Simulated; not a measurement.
Input

```
crystal:
  periodic: [false, false, false]
  atoms:
    - {symbol: Al, position_ang: [-0.697784, 0.888725, 0.450087]}
    - {symbol: C, position_ang: [1.078611, -0.109584, 0.003017]}
    - {symbol: C, position_ang: [0.094758, -0.954047, -0.522303]}
    - {symbol: H, position_ang: [-1.508491, -0.360084, -0.293233]}
    - {symbol: F, position_ang: [-0.823057, 2.282859, -0.424843]}
    - {symbol: F, position_ang: [-0.973690, 0.889397, 2.077722]}
    - {symbol: H, position_ang: [1.630310, 0.536445, -0.670301]}
    - {symbol: H, position_ang: [1.532439, -0.360591, 0.954788]}
    - {symbol: H, position_ang: [-0.118149, -0.966960, -1.585305]}
    - {symbol: H, position_ang: [-0.214947, -1.846159, 0.010270]}
basis:
  gaussian: {orbitals: def2-TZVPP}
hamiltonian: {xc: pbe0, dispersion: d4}
output: {orbitals: {seedname: orbitals}}
```

Launched as:

```sh
dft run in.yaml --threads 4 --pin off --events-out ev --progress --plain --max-ram 9574MiB
```

A transition-state structure; geometry: PBE0-D4/def2-TZVP.

Method: RKS PBE0-D4/def2-TZVPP.

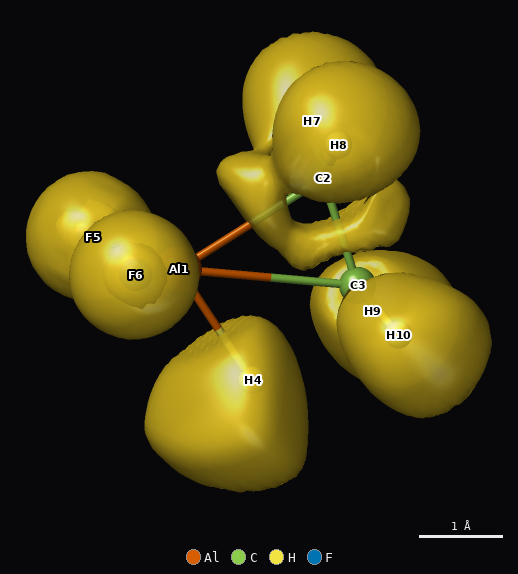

C$_{2}$H$_{5}$AlF$_{2}$. Isosurface of the ELF at 0.75 (yellow), seen at a tilt. Core shells and regions of very low density are left out.

> Describe the localisation domains.

At this value the surface marks out three regions around hydrogen nuclei, two regions wrapped around F (the valence shell of each) and one joined region spread over several atoms (C, H), in which their bonds and any lone pairs are merged. Along the contacts the grid gives the following. C–C (1.40 Å): the ELF peaks at about 0.95 between the atoms: localised, covalent bonding. Al–F (1.65 Å): the ELF peaks at about 0.85 in the valence shell of F, 0.5 Å from its nucleus, and is about 0.35 at the midpoint.

Cost: the PBE0-D4/def2-TZVPP run behind this (10 atoms in its input) took 2.6 s (wall time) on 4 threads of Arm Neoverse V1. The host was shared, and the program was a development build.
